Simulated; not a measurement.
# 85GeO₂–15Li₂O (mol %) glass at different cooling rates

Five cells of 78 atoms were melted with the pair potential of Pedone and co-workers (2006) and cooled. Neighbours are counted within 2.5 Å of Ge and 2.6 Å of Li in all cells; bars show the error that counting so few atoms brings.

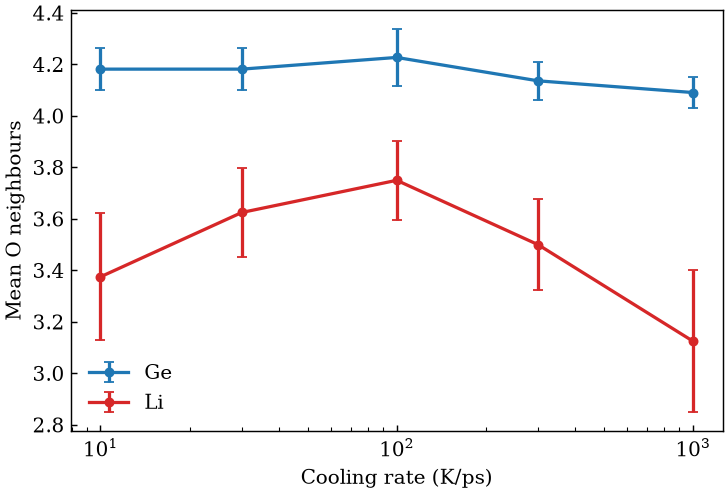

The mean number of O neighbours of a Ge atom stays between 4.09 and 4.23, with no trend beyond the scatter of cells this small. The mean number of O neighbours of a Li atom stays between 3.12 and 3.75, with no trend beyond the scatter of cells this small.

Unless a measurement is named, the values are calculated.

Wall times of the underlying runs (SCF, Li4Ge11O24, 78 atoms, k-mesh 1×1×1, cutoff 420 eV), on shared hosts:

| level | hardware | runs | wall time |
| --- | --- | --- | --- |
| PBEsol | 4 threads of Intel Xeon Platinum 8488C (Sapphire Rapids) | 2 | 6.2 to 8.8 s each |
| PBE | 4 threads of Arm Neoverse V2 | 1 | 13 s |
| PBE | 4 threads of Intel Xeon Platinum 8488C (Sapphire Rapids) | 2 | 6.5 to 13 s each |
